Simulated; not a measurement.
**CH₆BNO: density, localisation and related maps**

Input

```
crystal:
  periodic: [false, false, false]
  atoms:
    - {symbol: B, position_ang: [0.348804, 0.863285, -0.272174]}
    - {symbol: C, position_ang: [-0.105377, -0.632018, -0.170074]}
    - {symbol: N, position_ang: [-0.325280, -1.068539, 1.203113]}
    - {symbol: O, position_ang: [0.880566, 1.297992, -1.439819]}
    - {symbol: H, position_ang: [-0.989088, -0.736728, -0.829325]}
    - {symbol: H, position_ang: [0.205129, 1.637640, 0.642163]}
    - {symbol: H, position_ang: [0.665595, -1.260176, -0.632592]}
    - {symbol: H, position_ang: [-0.782605, -1.970033, 1.236981]}
    - {symbol: H, position_ang: [-0.918038, -0.413694, 1.696476]}
    - {symbol: H, position_ang: [1.103393, 2.231071, -1.431549]}
basis:
  gaussian: {orbitals: def2-TZVPP}
hamiltonian: {xc: pbe0, dispersion: d4}
output: {orbitals: {seedname: orbitals}}
```

Launched as:

```sh
dft run in.yaml --threads 2 --pin off --events-out ev --progress --plain --max-ram 4352MiB
```

Geometry: PBE0-D4/def2-TZVP.

These are results of RKS PBE0-D4/def2-TZVPP, not measurements.

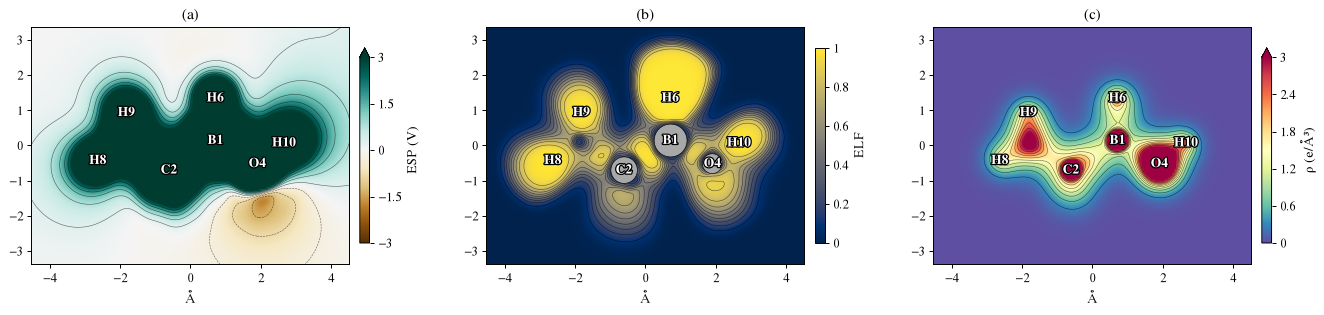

Figure 1. (a) molecular electrostatic potential; (b) electron localisation function; (c) electron density on the plane of atoms C2, B1 and O4. Grey discs cover the atomic cores in the ELF map.

> What does the map show?

- Atoms in the plane: B, C, O and H.
- B–O (1.35 Å): ρ at the midpoint is about 2.2 e/Å³; the ELF peaks at about 0.90 between the atoms; a short, strongly polar bond.
- C–B (1.57 Å): ρ is about 1.5 e/Å³ halfway; the ELF peaks at about 1 between the atoms, as expected for localised, covalent bonding.
- O–H (0.96 Å): ρ at the midpoint is about 3.8 e/Å³; the ELF climbs to about 1 towards the hydrogen, as it does in any bond to H: an ordinary covalent bond to hydrogen.
- B–H (1.21 Å): ρ at the midpoint is about 1.2 e/Å³; the ELF climbs to about 1 towards the hydrogen; an ordinary covalent bond to hydrogen.
- The ELF also peaks beside O4, away from the bonds: lone-pair regions.
- In this plane, outside the dense part of the molecule, the potential is most negative (−1.7 V) near O4.

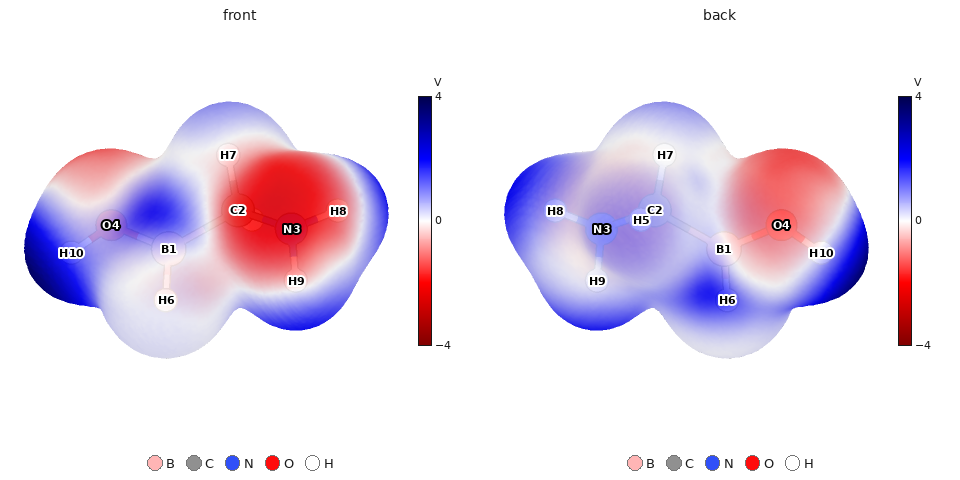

Figure 2. The molecular electrostatic potential painted on the density surface at 0.004 e/bohr³, seen from the front and from behind; the colour scale runs from red (negative) to blue (positive).

> Describe the electrostatic potential map.

The most negative region (about −2.3 V, or −53 kcal/mol for a unit charge) lies over N3, the most positive (about +3.6 V, or +83 kcal/mol for a unit charge) over H10. N3 is a likely acceptor of a hydrogen bond.

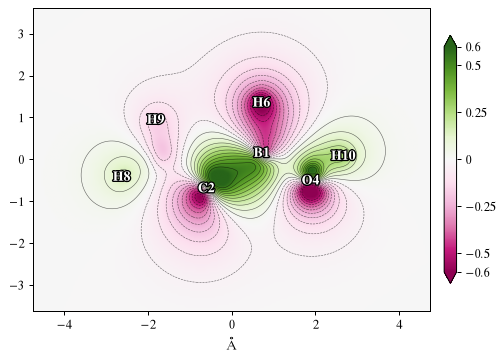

Figure 3. The HOMO−1 on the plane of atoms C2, B1 and O4 (values in Å⁻³ᐟ²; the overall sign is arbitrary).

> Where does this orbital lie, and at what energy?

It lies mainly on C2 (about 25 %), B1 (about 25 %), H6 (about 20 %) and O4 (about 15 %). Its energy is −8.49 eV.

Cost: the PBE0-D4/def2-TZVPP single point behind this (10 atoms in its input) needed 2.2 s on 2 threads of AMD EPYC 7B13. The host was shared, and the program was a development build.
